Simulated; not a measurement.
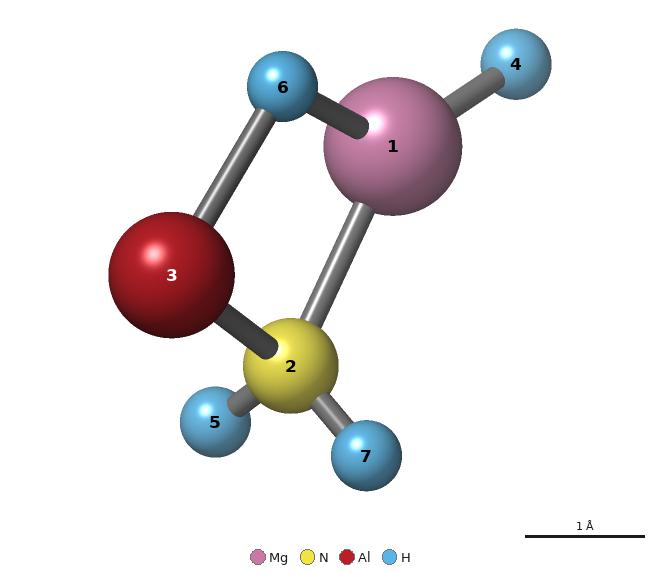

Orthographic view with a scale bar. Computed geometry: PBE-D4/def2-SVP optimisation. No frequency run is at hand to confirm it as a minimum.

Give an XYZ file in the frame of the picture: x to the right, y up, z towards the viewer, origin at the mean of the atomic positions.

```xyz
7
AlH4MgN
Mg   0.62   0.96  -0.48
N   -0.24  -0.90  -0.05
Al  -1.25  -0.13   1.57
H    1.66   1.65  -1.65
H   -0.88  -1.37  -0.70
H   -0.31   1.46   1.06
H    0.40  -1.66   0.24
```

The run behind this (7 atoms in its input) took 15 s of wall time on 2 threads of Arm Neoverse V1. The host was shared, so the time is rough. The program was a development build.
